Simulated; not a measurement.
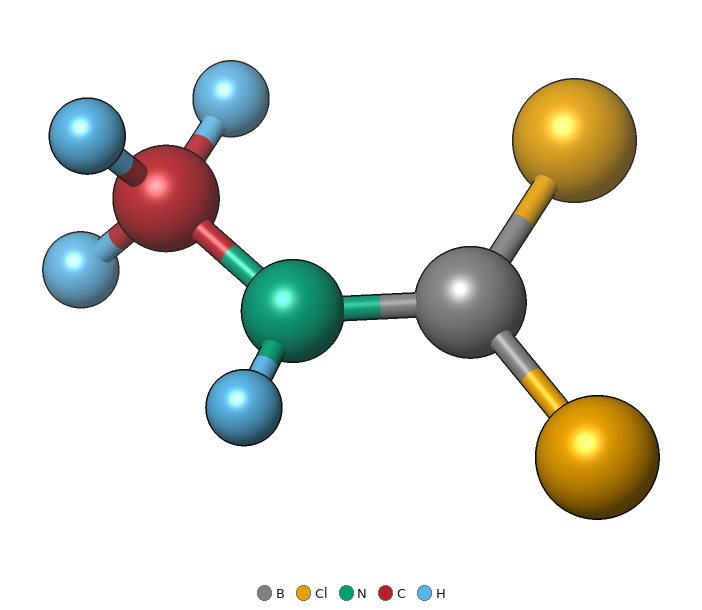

A ball-and-stick model of a molecule.

Computed geometry: PBE0-D4/def2-TZVP optimisation.

Question: Count the atoms of each element.

Answer: CH₄BCl₂N, 9 atoms: 1 carbon, 4 hydrogen, 1 boron, 2 chlorine and 1 nitrogen.

Question: What is the point group of this geometry?

Answer: Cs.

Question: How many sets of symmetry-equivalent atoms are there?

Answer: 8: 1 B, 1 Cl, 1 Cl, 1 N, 1 C, 1 H, 1 H, 2 H.

Question: Count the bonded pairs by element.

Answer: 3 C–H, 2 B–Cl, 1 C–N, 1 B–N, 1 N–H. Sticks follow a distance rule.

More results for the same structure follow; atom numbers are the same in all pictures, views and colours differ.

**Geometry**

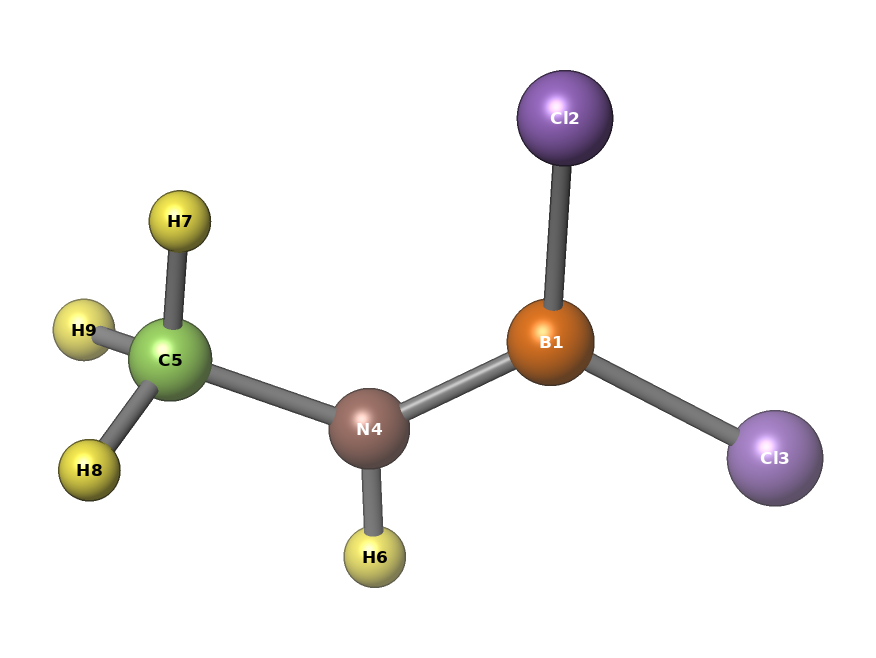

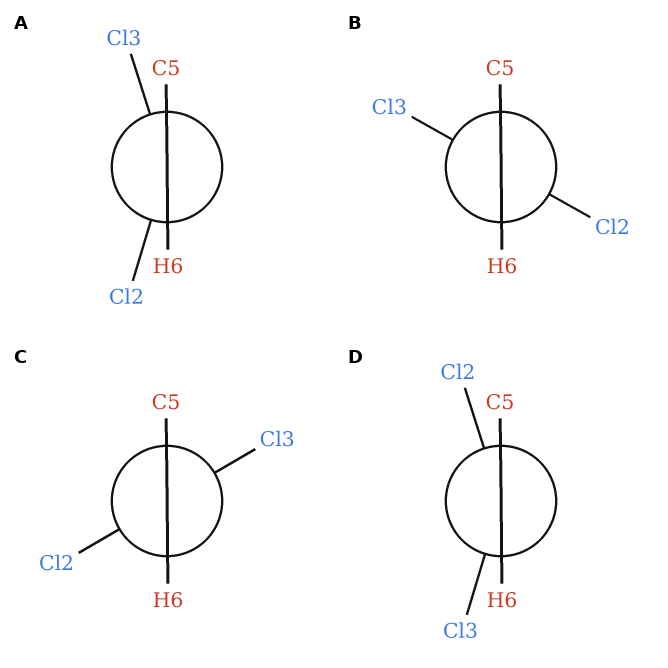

Atoms fade into the background with distance from the viewer. Bonds that would overlap in a projection are set slightly apart.

Question: Which Newman projection shows the view along N4–B1, with N4 in front?

Answer: D. The torsion angle C5–N4–B1–Cl2 is 0°, synperiplanar (eclipsed).

**Electronic properties**

Method: RKS PBE0-D4/def2-TZVPP.

Computed properties:

- HOMO energy (Kohn–Sham orbital): −7.93 eV
- LUMO energy (Kohn–Sham orbital): 0.26 eV
- HOMO–LUMO gap: 8.19 eV
- dispersion correction: −17.5 kJ/mol

**Thermal motion**

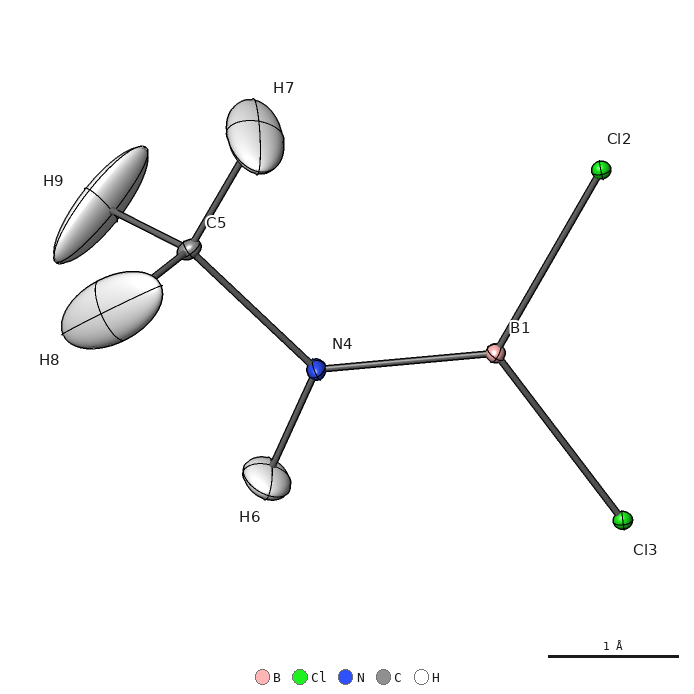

Displacement ellipsoids at the 50 % level, from the internal vibrations of the free molecule (harmonic, no overall translation or rotation; no half-axis is drawn under 0.075 Å). Vibrations computed with RKS PBE0-D4/def2-TZVP. Temperature: 200 K.

Give the displacement parameters, one line for each set of equivalent atoms.

```csv
atom,U_eq (Å²),rms amplitudes (Å)
B1,0.0025,"0.041, 0.045, 0.062"
Cl2,0.00091,"0.014, 0.034, 0.038"
Cl3,0.00079,"0.021, 0.030, 0.032"
N4,0.0032,"0.037, 0.041, 0.081"
C5,0.0030,"0.043, 0.055, 0.065"
H6,0.0186,"0.076, 0.124, 0.186"
H7,0.0573,"0.087, 0.145, 0.378"
"H8, H9",0.0557,"0.085, 0.162, 0.366"
```

**Dipole moment**

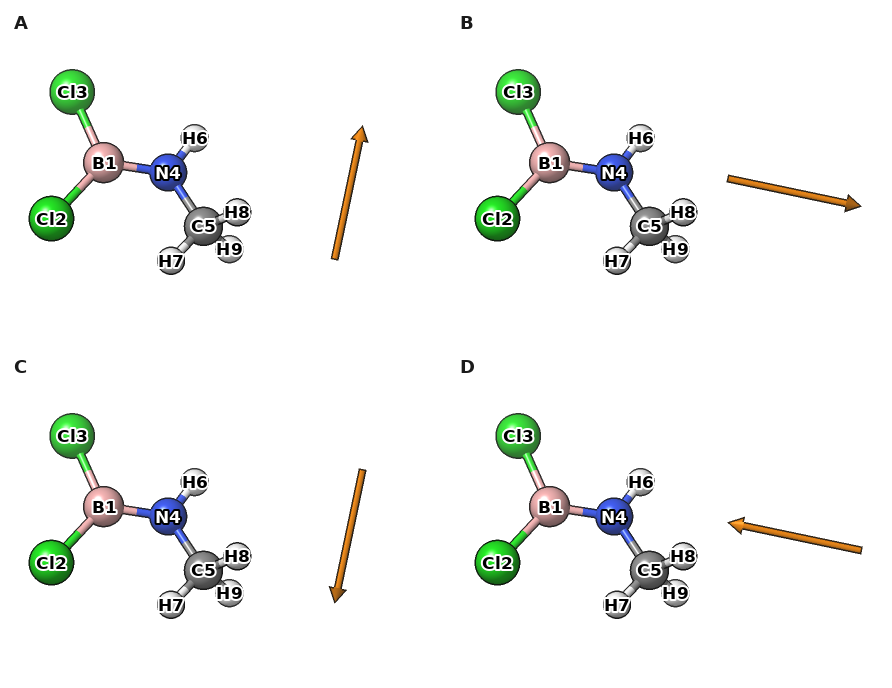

The same molecule four times, each with an arrow. Properties computed with RKS PBE0-D4/def2-TZVP.

Question: Which arrow points along the dipole moment, from the negative to the positive end?

Answer: B. The dipole moment is 3.04 D; it points from the side of Cl2, Cl3 to the side of H8, H9 (the outermost atoms at the two ends).

Wall-clock times with 9 atoms in the input: PBE0-D4/def2-TZVPP, 1.4 s; PBE0-D4/def2-TZVP relaxation, 20 s; PBE0-D4/def2-TZVP vibrational analysis, 55 s. They ran on 8 threads of Arm Neoverse V2. Launch command: `dft run in.yaml --threads 8 --pin off --events-out ev --progress --plain --max-ram 19148MiB`. Each time covers all that its run computed. The hosts were shared, and the program was a development build.
